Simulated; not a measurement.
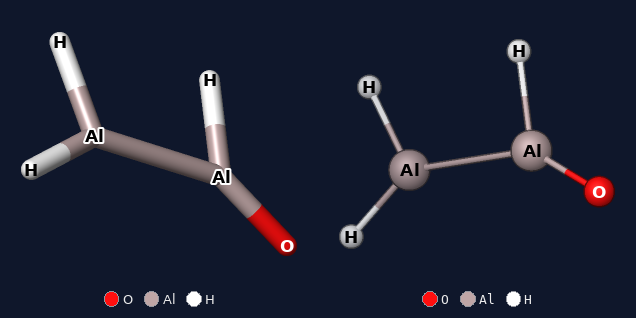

The picture comes from a calculation with the program.

The same structure drawn twice, from different directions.

The species has charge −1 and is a spin singlet. Geometry: atoms displaced at random (about 0.03 Å) from a stationary point of GFN2-xTB.

Q: Which formula does it have?

A: Al₂H₃O⁻, 6 atoms: 2 aluminium, 3 hydrogen and 1 oxygen.

Q: Count the bonded pairs by element.

A: 3 Al–H, 1 Al–O, 1 Al–Al.

Q: What is its SMILES?

A: [O-][AlH][AlH2]

Time and hardware: the CCSD(T)/def2-TZVPPD run behind this (6 atoms in its input) took 78 s of wall time on 4 threads (processor not recorded). The program was a development build.
